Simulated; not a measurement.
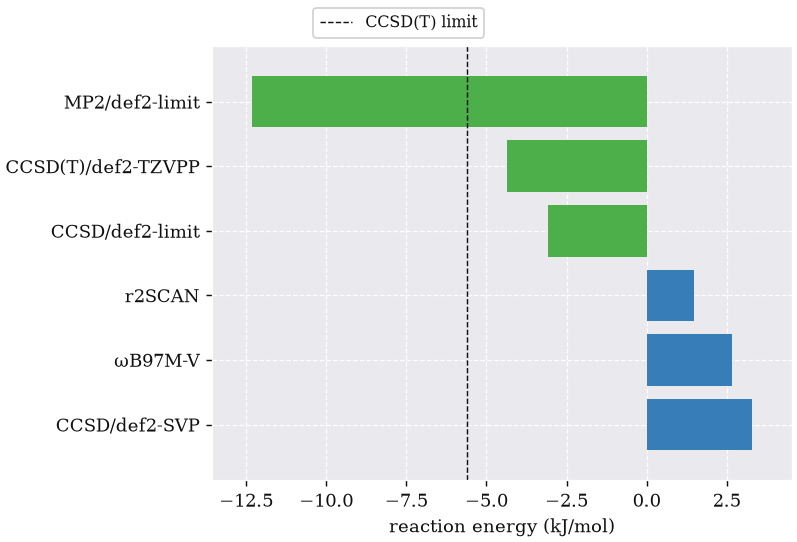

Electronic reaction energy of SbHF₂ ([F][SbH][F]) + H₂S (S) → SbH₂SF ([F][SbH][SH]) + HF (F) (SMILES in brackets) at several levels (functionals in def2-TZVPP unless a basis is named), isolated molecules at PBE0-D4 triple-zeta geometries, minima by their frequencies, no zero-point or thermal terms. The line is frozen-core CCSD(T) at the basis limit (MP2 extrapolated from triple and quadruple zeta, plus CCSD(T) less MP2 in a smaller set). No dispersion term is added to r2SCAN. The distance of CCSD(T)/def2-TZVPP and CCSD/def2-SVP to the limit includes basis error. Core potentials past Kr.

> Which level comes closest to the line (CCSD(T) limit), and which misses most?

Closest CCSD(T)/def2-TZVPP (−4.4 kJ/mol), against −5.6 kJ/mol; farthest CCSD/def2-SVP (3.3 kJ/mol).

> Give the values.

```csv
level,kJ/mol,less CCSD(T) limit
MP2/def2-limit,−12.3,−6.7
CCSD(T)/def2-TZVPP,−4.4,1.2
CCSD/def2-limit,−3.1,2.5
r2SCAN,1.5,7.1
ωB97M-V,2.7,8.3
CCSD/def2-SVP,3.3,8.9
CCSD(T) limit,−5.6,0.0
```

Known limits of this run: outer-core shells are correlated without core-valence functions, which makes the correlated values less sure; spin-orbit coupling is left out, and with Sb it can shift these values.
